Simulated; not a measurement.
**Abstraction of Cl: Si(CH3)(SiH3)Cl2 + C2H4ClSi → Si(CH3)(SiH3)Cl + C2H4Cl2Si**

Species: Si(CH3)(SiH3)Cl2, singlet; C2H4ClSi `C=C[SiH]Cl`, doublet; Si(CH3)(SiH3)Cl, doublet; C2H4Cl2Si `C=C[SiH](Cl)Cl`, singlet. A radical takes Cl: the energy is the difference in strength between two Si–Cl bonds in different surroundings.

Shapes, held fixed at every level: PBE0-D4/def2-TZVP. Flexible molecules stand in one conformer, not always the lowest. Programs: an electronic-structure code. The zero-point and thermal change to 298 K, harmonic and unscaled (PBE0-D4/def2-TZVP), is +1.7 kJ/mol.

```csv
level,kind,ΔH(298 K) (kJ/mol),less CCSD(T)/CBS estimate
HF/def2-SVP,Hartree–Fock,-1.5,+4.9
PBE-D4/def2-TZVPP,GGA,-1.7,+4.7
r2SCAN-D4/def2-TZVPP,meta-GGA,-1.6,+4.8
B2PLYP/def2-TZVPP,double hybrid,-5.5,+0.9
MP2/def2-SVP,perturbation theory,-20.7,-14.3
CCSD/def2-SVP,coupled cluster or CI,-5.3,+1.1
CCSD(T)/CBS estimate,coupled cluster or CI,-6.4,0.0
```

The highest level, CCSD(T)/CBS estimate, gives ΔH(298 K) = -6.4 kJ/mol; the levels span -20.7 to -1.5. The column of differences is taken from that level and isn't an error. No measured value is set beside it here. Spin contamination: C2H4ClSi (⟨S²⟩ up to 0.87). Open shells run unrestricted unless RO is named. The CBS estimate extrapolates MP2 from def2-TZVPP and def2-QZVPP and adds CCSD(T) − MP2 in the triple-zeta set, cores frozen.

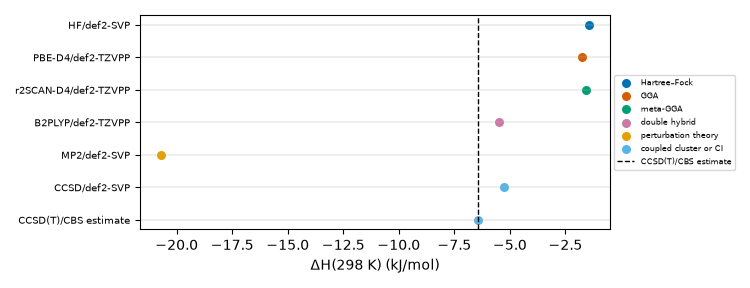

The values of the table, level by level.

Run times: 20 of the runs behind this (inputs of 8 to 11 atoms) needed 0.9 s to 3.2 min of wall time each (median 5.1 s), on 4 threads of various AMD EPYC, Arm Neoverse and Intel Xeon processors (where recorded). Of these: PBE-D4/def2-TZVPP single point (4 runs), 0.9 to 3.6 s each; PBE0-D4/def2-TZVP vibrational analysis (4 runs), 49 s to 3.2 min each. This isn't a like-for-like benchmark. Some hosts were shared, so the times are rough. The program was a development build.
